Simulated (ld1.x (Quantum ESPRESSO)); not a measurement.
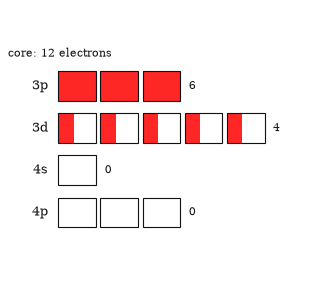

Fig. 1: The valence shells of the reference configuration: a box for each of the 2l + 1 orbitals, shaded by the share of the shell that is filled, with the electron count at the right.

Cr: pseudopotential generation (part 1 of 2)

- system: chromium (Cr, Z = 24), core [Ne] 3s2, reference valence 3p6 3d4 4s0 4p0 (an ion of charge +2), valence charge 12.
- method: ultrasoft potential, PBEsol, scalar-relativistic, made with ld1.x (Quantum ESPRESSO) 7.5

### Input file
```
 &input
   title='Cr', zed=24., rel=1, dft='PBESOL', iswitch=3,
   config='[Ar] 3d4 4s0 4p0',
   nld=3, rlderiv=1.95, eminld=-7.0, emaxld=5.0, deld=0.02
 /
 &inputp
   pseudotype=3, tm=.true., lloc=-1, rcloc=1.30,
   nlcc=.true., new_core_ps=.true., rcore=0.80,
   file_pseudopw='Cr.UPF', file_wfcaegen='ae.wfc', file_wfcncgen='nc.wfc', file_beta='beta', file_chi='chi', file_wfcusgen='us.wfc'
 /
6
4S  1  0   0.00   0.00  1.35  1.80  0.0
4S  1  0   0.00   3.50  1.35  1.80  0.0
3P  2  1   6.00   0.00  1.35  1.65  0.0
4P  3  1   0.00   0.00  1.35  1.65  0.0
3D  3  2   4.00   0.00  1.10  1.50  0.0
3D  3  2   0.00   2.80  1.10  1.50  0.0
 &test
   configts(1)='3p6 3d4 4s0 4p0'
 /
```

### Input of the test run
```
 &input
   title='Cr', zed=24., rel=1, dft='PBESOL', iswitch=2,
   config='[Ar] 3d4 4s0 4p0'
 /
 &test
   file_pseudo='Cr.UPF', nconf=8,
   configts(1)='3p6 3d4 4s0 4p0',
   configts(2)='3p6 3d5 4s1 4p0',
   configts(3)='3p6 3d5 4s0 4p0',
   configts(4)='3p6 3d3 4s0 4p0',
   configts(5)='3p6 3d5 4s0 4p1',
   configts(6)='3p6 3d6 4s0 4p0',
   configts(7)='3p6 3d4 4s1 4p1',
   configts(8)='3p5 3d5 4s1 4p0'
 /
```

Hardware: 1 CPU thread, shared host.

Launched with:
```bash
ld1.x < Cr.in > Cr.out
```

### The program's output
```
     Program LD1 v.7.5
     --------------------------- All-electron run ----------------------------

     Cr
     scalar relativistic calculation

     atomic number is 24.00
     dft =PBESOL   lsd =0 sic =0 latt =0  beta=0.20 tr2=1.0E-14
     Exchange-correlation= PBESOL
                           (   1   4  10   8   0   0   0)
     mesh =1183 r(mesh) =  99.18097 a.u. xmin = -7.00 dx = 0.01250
     1 Ry =  13.60569312 eV, c = 137.03599908

     n l     nl                  e(Ry)          e(Ha)          e(eV)
     1 0     1S 1( 2.00)      -433.3197      -216.6598     -5895.6142
     2 0     2S 1( 2.00)       -50.5483       -25.2742      -687.7448
     2 1     2P 1( 6.00)       -42.7524       -21.3762      -581.6766
     3 0     3S 1( 2.00)        -6.9736        -3.4868       -94.8804
     3 1     3P 1( 6.00)        -4.8738        -2.4369       -66.3120
     3 2     3D 1( 4.00)        -1.6767        -0.8384       -22.8131
     4 0     4S 1( 0.00)        -1.3541        -0.6770       -18.4228
     4 1     4P 1( 0.00)        -0.9724        -0.4862       -13.2297

     final scf error:  6.4E-15 reached in  27 iterations

     Etot =   -2097.224933 Ry,   -1048.612467 Ha,  -28534.198853 eV

     Ekin =    2118.289394 Ry,    1059.144697 Ha,   28820.795444 eV
     Encl =   -4973.597273 Ry,   -2486.798636 Ha,  -67669.238211 eV
     Eh   =     852.077566 Ry,     426.038783 Ha,   11593.105878 eV
     Exc  =     -93.994621 Ry,     -46.997310 Ha,   -1278.861964 eV

     normalization and overlap integrals

     s(1S/1S) =  1.000000  <r> =   0.0636  <r2> =    0.0054  r(max) =   0.0417
     s(2S/2S) =  1.000000  <r> =   0.2934  <r2> =    0.1017  r(max) =   0.2428
     s(2P/2P) =  1.000000  <r> =   0.2600  <r2> =    0.0832  r(max) =   0.1988
     s(3S/3S) =  1.000000  <r> =   0.8985  <r2> =    0.9318  r(max) =   0.7764
     s(3P/3P) =  1.000000  <r> =   0.9568  <r2> =    1.0786  r(max) =   0.7961
     s(3D/3D) =  1.000000  <r> =   1.2246  <r2> =    1.9298  r(max) =   0.8162
     s(4S/4S) =  1.000000  <r> =   2.6897  <r2> =    8.1964  r(max) =   2.3619
     s(4P/4P) =  1.000000  <r> =   3.2001  <r2> =   11.6410  r(max) =   2.7786

     ------------------------ End of All-electron run ------------------------

     --------------------- Generating US pseudopotential ---------------------

      Generating local potential from pseudized AE potential:
      Matching radius rcloc =   1.3000

      Local pseudo, rcloc= 1.313 Estimated cut-off energy=    13.76 Ry

      Computing core charge for nlcc:

       r > 0.81 : true rho core
      Core charge pseudized with two Bessel functions
      Integrated core pseudo-charge :   2.75

      Wfc   4S  rcut= 1.346  Using Troullier-Martins method
      Wfc-us  4S rcutus= 1.817  Estimated cut-off energy=    35.76 Ry

      Wfc   4S  rcut= 1.346  Using Troullier-Martins method
      Wfc-us  4S rcutus= 1.817  Estimated cut-off energy=    18.52 Ry

      Wfc   3P  rcut= 1.346  Using Troullier-Martins method
      Wfc-us  3P rcutus= 1.644  Estimated cut-off energy=    31.41 Ry

      Wfc   4P  rcut= 1.346  Using Troullier-Martins method
      Wfc-us  4P rcutus= 1.644  Estimated cut-off energy=    59.63 Ry

      Wfc   3D  rcut= 1.102  Using Troullier-Martins method
      Wfc-us  3D rcutus= 1.487  Estimated cut-off energy=    52.05 Ry

      Wfc   3D  rcut= 1.102  Using Troullier-Martins method
      Wfc-us  3D rcutus= 1.487  Estimated cut-off energy=    97.38 Ry

     ------------------- End of pseudopotential generation -------------------

     --------------------------- All-electron run ----------------------------

     Cr
     scalar relativistic calculation

     atomic number is 24.00
     dft =PBESOL   lsd =0 sic =0 latt =0  beta=0.20 tr2=1.0E-14
     Exchange-correlation= PBESOL
                           (   1   4  10   8   0   0   0)
     mesh =1183 r(mesh) =  99.18097 a.u. xmin = -7.00 dx = 0.01250
     1 Ry =  13.60569312 eV, c = 137.03599908

     n l     nl                  e(Ry)          e(Ha)          e(eV)
     1 0     1S 1( 2.00)      -433.3197      -216.6598     -5895.6142
     2 0     2S 1( 2.00)       -50.5483       -25.2742      -687.7448
     2 1     2P 1( 6.00)       -42.7524       -21.3762      -581.6766
     3 0     3S 1( 2.00)        -6.9736        -3.4868       -94.8804
     3 1     3P 1( 6.00)        -4.8738        -2.4369       -66.3120
     3 2     3D 1( 4.00)        -1.6767        -0.8384       -22.8131
     4 0     4S 1( 0.00)        -1.3541        -0.6770       -18.4228
     4 1     4P 1( 0.00)        -0.9724        -0.4862       -13.2297

     final scf error:  6.4E-15 reached in  27 iterations

     Etot =   -2097.224933 Ry,   -1048.612467 Ha,  -28534.198853 eV

     Ekin =    2118.289394 Ry,    1059.144697 Ha,   28820.795444 eV
     Encl =   -4973.597273 Ry,   -2486.798636 Ha,  -67669.238211 eV
     Eh   =     852.077566 Ry,     426.038783 Ha,   11593.105878 eV
     Exc  =     -93.994621 Ry,     -46.997310 Ha,   -1278.861964 eV

     normalization and overlap integrals

     s(1S/1S) =  1.000000  <r> =   0.0636  <r2> =    0.0054  r(max) =   0.0417
     s(2S/2S) =  1.000000  <r> =   0.2934  <r2> =    0.1017  r(max) =   0.2428
     s(2P/2P) =  1.000000  <r> =   0.2600  <r2> =    0.0832  r(max) =   0.1988
     s(3S/3S) =  1.000000  <r> =   0.8985  <r2> =    0.9318  r(max) =   0.7764
     s(3P/3P) =  1.000000  <r> =   0.9568  <r2> =    1.0786  r(max) =   0.7961
     s(3D/3D) =  1.000000  <r> =   1.2246  <r2> =    1.9298  r(max) =   0.8162
     s(4S/4S) =  1.000000  <r> =   2.6897  <r2> =    8.1964  r(max) =   2.3619
     s(4P/4P) =  1.000000  <r> =   3.2001  <r2> =   11.6410  r(max) =   2.7786

     ------------------------ End of All-electron run ------------------------

     Computing logarithmic derivative in   1.94588

       Warning: n=1, l=0 expected 0 nodes, found 1
       Setting wfc to zero for this iteration
       (This warning will only be printed once per wavefunction)

       Zero norm: self consistency problem; state:  3 (l=  0, j=0.0)

       Warning: n=3, l=1 expected 1 nodes, found 2
       Setting wfc to zero for this iteration
       (This warning will only be printed once per wavefunction)

     Computing logarithmic derivative in   1.94588
     Computing the partial wave expansion
     R is outside the sphere for l=    0 j= 0.00
     R is outside the sphere for l=    0 j= 0.00
     R is outside the sphere for l=    1 j= 0.00
     R is outside the sphere for l=    1 j= 0.00
     R is outside the sphere for l=    2 j= 0.00
     R is outside the sphere for l=    2 j= 0.00

     ---------------------- Testing the pseudopotential ----------------------

     Cr
     scalar relativistic calculation

     atomic number is 24.00   valence charge is 12.00
     dft =PBESOL   lsd =0 sic =0 latt =0  beta=0.20 tr2=1.0E-14
     mesh =1183 r(mesh) =  99.18097 xmin = -7.00 dx = 0.01250

     n l     nl             e AE (Ry)        e PS (Ry)    De AE-PS (Ry)
     2 1     3P   1( 6.00)       -4.87384       -4.87384       -0.00000
     3 2     3D   1( 4.00)       -1.67673       -1.67674        0.00000
     1 0     4S   1( 0.00)       -1.35405       -1.35405        0.00000
     3 1     4P   1( 0.00)       -0.97237       -1.12455        0.15219  !

     eps = 7.4E-16  iter =  3

     Etot =   -2097.224933 Ry,   -1048.612467 Ha,  -28534.198853 eV
     Etotps =  -122.299722 Ry,     -61.149861 Ha,   -1663.972490 eV

     Ekin =      38.025829 Ry,      19.012914 Ha,     517.367755 eV
     Encl =    -247.714451 Ry,    -123.857225 Ha,   -3370.326802 eV
     Ehrt =      86.016974 Ry,      43.008487 Ha,    1170.320549 eV
     Ecxc =     -20.429716 Ry,     -10.214858 Ha,    -277.960448 eV
     (Ecc =      -3.459043 Ry,      -1.729521 Ha,     -47.062671 eV)
     Epseu=      21.801642 Ry,      10.900821 Ha,     296.626455 eV

     ---------------------- End of pseudopotential test ----------------------
```

### Output of the test run (extracts)
```
     ---------------------- Testing the pseudopotential ----------------------

     Cr
     scalar relativistic calculation

     atomic number is 24.00   valence charge is 12.00
     dft =PBESOL   lsd =0 sic =0 latt =0  beta=0.20 tr2=1.0E-14
     mesh =1183 r(mesh) =  99.18097 xmin = -7.00 dx = 0.01250

     n l     nl             e AE (Ry)        e PS (Ry)    De AE-PS (Ry)
     2 1     3P   1( 6.00)       -4.87384       -4.87384       -0.00000
     3 2     3D   1( 4.00)       -1.67673       -1.67674        0.00000
     1 0     4S   1( 0.00)       -1.35405       -1.35405        0.00000
     3 1     4P   1( 0.00)       -0.97237       -1.12455        0.15219  !

     eps = 7.4E-16  iter =  3

     Etot =   -2097.224933 Ry,   -1048.612467 Ha,  -28534.198853 eV
     Etotps =  -122.299722 Ry,     -61.149861 Ha,   -1663.972490 eV

     Ekin =      38.025829 Ry,      19.012914 Ha,     517.367755 eV
     Encl =    -247.714451 Ry,    -123.857225 Ha,   -3370.326802 eV
     Ehrt =      86.016974 Ry,      43.008487 Ha,    1170.320549 eV
     Ecxc =     -20.429716 Ry,     -10.214858 Ha,    -277.960448 eV
     (Ecc =      -3.459043 Ry,      -1.729521 Ha,     -47.062671 eV)
     Epseu=      21.801642 Ry,      10.900821 Ha,     296.626455 eV

     ---------------------- End of pseudopotential test ----------------------

     ---------------------- Testing the pseudopotential ----------------------

     Cr
     scalar relativistic calculation

     atomic number is 24.00   valence charge is 12.00
     dft =PBESOL   lsd =0 sic =0 latt =0  beta=0.20 tr2=1.0E-14
     mesh =1183 r(mesh) =  99.18097 xmin = -7.00 dx = 0.01250

     n l     nl             e AE (Ry)        e PS (Ry)    De AE-PS (Ry)
     2 1     3P   1( 6.00)       -3.33220       -0.97369       -2.35850  !
     3 2     3D   1( 5.00)       -0.21523       -0.00003       -0.21520  !
     1 0     4S   1( 1.00)       -0.29513       -0.29513        0.00000
     3 1     4P   1( 0.00)       -0.07013       -0.07013        0.00000

     eps = 9.2E-15  iter = 73

     Etot =   -2098.907094 Ry,   -1049.453547 Ha,  -28557.085811 eV
     Etotps =    -9.596461 Ry,      -4.798231 Ha,    -130.566507 eV
     dEtot_ae =      -1.682160 Ry
     dEtot_ps =     112.703261 Ry,   Delta E=    -114.385421 Ry

     Ekin =      -6.137419 Ry,      -3.068709 Ha,     -83.503836 eV
     Encl =       0.000000 Ry,       0.000000 Ha,       0.000000 eV
     Ehrt =       0.000000 Ry,       0.000000 Ha,       0.000000 eV
     Ecxc =      -3.459043 Ry,      -1.729521 Ha,     -47.062671 eV
     (Ecc =      -3.459043 Ry,      -1.729521 Ha,     -47.062671 eV)

     ---------------------- End of pseudopotential test ----------------------

     ---------------------- Testing the pseudopotential ----------------------

     Cr
     scalar relativistic calculation

     atomic number is 24.00   valence charge is 12.00
     dft =PBESOL   lsd =0 sic =0 latt =0  beta=0.20 tr2=1.0E-14
     mesh =1183 r(mesh) =  99.18097 xmin = -7.00 dx = 0.01250

     n l     nl             e AE (Ry)        e PS (Ry)    De AE-PS (Ry)
     2 1     3P   1( 6.00)       -3.84592       -3.81488       -0.03104  !
     3 2     3D   1( 5.00)       -0.72348       -0.70498       -0.01850  !
     1 0     4S   1( 0.00)       -0.72336       -0.72336        0.00000
     3 1     4P   1( 0.00)       -0.43085       -0.38922       -0.04163  !

     eps = 7.5E-15  iter = 10

     Etot =   -2098.401970 Ry,   -1049.200985 Ha,  -28550.213258 eV
     Etotps =  -123.462920 Ry,     -61.731460 Ha,   -1679.798606 eV
     dEtot_ae =      -1.177037 Ry
     dEtot_ps =      -1.163198 Ry,   Delta E=      -0.013839 Ry

     Ekin =      39.275425 Ry,      19.637712 Ha,     534.369376 eV
     Encl =    -261.467110 Ry,    -130.733555 Ha,   -3557.441254 eV
     Ehrt =      96.956466 Ry,      48.478233 Ha,    1319.159917 eV
     Ecxc =     -21.316123 Ry,     -10.658062 Ha,    -290.020628 eV
     (Ecc =      -3.459043 Ry,      -1.729521 Ha,     -47.062671 eV)
     Epseu=      23.088422 Ry,      11.544211 Ha,     314.133983 eV

     ---------------------- End of pseudopotential test ----------------------

     ---------------------- Testing the pseudopotential ----------------------

     Cr
     scalar relativistic calculation

     atomic number is 24.00   valence charge is 12.00
     dft =PBESOL   lsd =0 sic =0 latt =0  beta=0.20 tr2=1.0E-14
     mesh =1183 r(mesh) =  99.18097 xmin = -7.00 dx = 0.01250

     n l     nl             e AE (Ry)        e PS (Ry)    De AE-PS (Ry)
     2 1     3P   1( 6.00)       -6.14441       -6.23227        0.08786  !
     3 2     3D   1( 3.00)       -2.87214       -2.94187        0.06973  !
     1 0     4S   1( 0.00)       -2.10962       -2.10962        0.00000
     3 1     4P   1( 0.00)       -1.64511       -1.64511        0.00000

     eps = 2.8E-15  iter = 10

     Etot =   -2094.968151 Ry,   -1047.484076 Ha,  -28503.493771 eV
     Etotps =  -120.011526 Ry,     -60.005763 Ha,   -1632.839995 eV
     dEtot_ae =       2.256782 Ry
     dEtot_ps =       2.288196 Ry,   Delta E=      -0.031414 Ry

     Ekin =      36.136226 Ry,      18.068113 Ha,     491.658407 eV
     Encl =    -229.363963 Ry,    -114.681981 Ha,   -3120.655691 eV
     Ehrt =      73.134181 Ry,      36.567091 Ha,     995.041225 eV
     Ecxc =     -19.131941 Ry,      -9.565970 Ha,    -260.303313 eV
     (Ecc =      -3.459043 Ry,      -1.729521 Ha,     -47.062671 eV)
     Epseu=      19.213970 Ry,       9.606985 Ha,     261.419376 eV

     ---------------------- End of pseudopotential test ----------------------
```

(Continued in part 2.) Outcome of the run: generated, but the overlap operator is not positive, so unusable; the Bessel test doesn't meet the 3d level; ld1.x warns of wrong node counts.

Time and hardware: the calculation behind this took 3.2 s of wall time on one thread (processor not recorded).
